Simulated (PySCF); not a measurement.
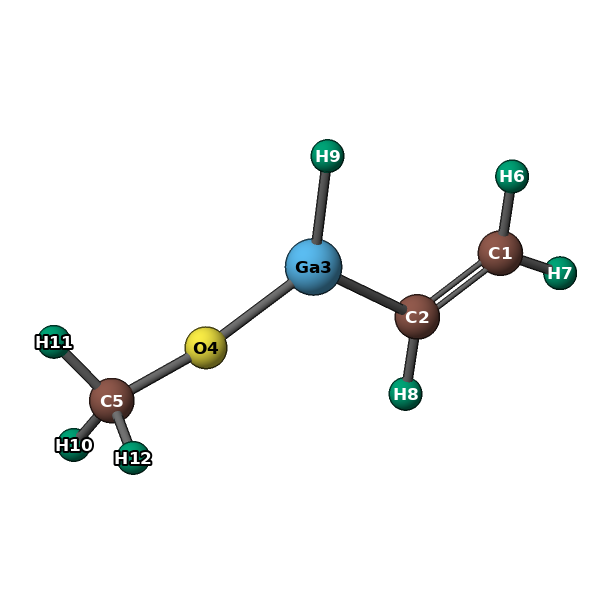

The questions are on isotropic NMR shieldings of the C atoms. The geometry was computed by an optimisation with GFN2-xTB. No frequency run is at hand to confirm it as a minimum. Properties computed with GIAO PBE0/pcSseg-1 NMR shielding, non-relativistic, gas phase (PySCF 2.14.0).

List the isotropic NMR shieldings of the C atoms.

```
atom  σ (ppm)
  C1     40.1
  C2     32.7
  C5    125.5
```

The geometry is semi-empirical. Around Ga such bond lengths and angles can be off by a tenth of an ångström or more and by several degrees, and values that hang on the shape move with them.

Cost: the PBE0/pcSseg-1 NMR shielding run behind this (12 atoms in its input) took 13 s of wall time on one thread of Arm Neoverse V1, with a peak memory of 0.69 GiB. The host was shared with other jobs.
